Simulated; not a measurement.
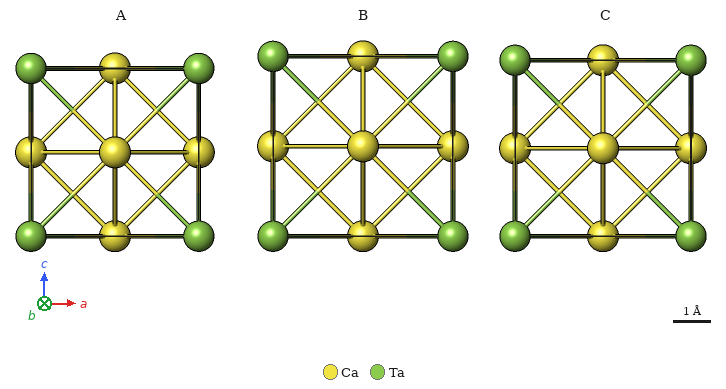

3 geometries from one relaxation of a crystal of Ca3Ta (built on the Cu3Au (L1_2)_221 type) (coarse preliminary run), in shuffled order. The picture is a ball-and-stick view of the cell of the calculation, seen along the b axis.

Case: Cu3Au (L1_2) type (Pm-3m, No. 221).

These are results of an electronic-structure code, DFT PBE, scalar-relativistic, plane waves, PAW, not measurements. (plane-wave cutoff 420 eV; k-point mesh 4 × 4 × 4; occupations gaussian; smearing width 0.1 eV; no spin polarisation; cell and atoms relaxed; force threshold 0.04 eV/Å; at most 70 steps)

Question: Order the frames from highest to lowest energy.

Answer: A, C, B. They are steps 0, 1, 4, at +145 meV per atom, +14.5 meV per atom relative to the last. Over 3 accepted moves (4 points after the start) the energy falls by 145 meV per atom. All forces vanish by symmetry, so only the cell relaxes. The pressure goes from 9.30 to 0.06 GPa. The SCF was repeated once at an unchanged geometry on a basis and grid sized afresh for the cell, which shifted the energy by 0.8 meV per atom at most. The atoms keep their places relative to the cell (all moves are under 0.005 Å). Cell: a = b = c 4.626 → 4.960 Å (+7.2 %). Volume +23.2 %. Some distances before and after: Ca–Ca 3.271 → 3.507 Å, Ca–Ta 3.271 → 3.507 Å. The space group stays Pm-3m (No. 221).

Time and hardware: the PBE cell relaxation behind this (4 atoms in its input) took 6.5 s on one thread of Arm Neoverse V2, with a peak memory of 0.35 GiB. Launch command: `dft run input.yaml --threads 1 --pin off --max-ram 2560MiB --backend cpu --events-out ev --progress --plain --runs-dir out`. The host was shared, and the program was a development build.
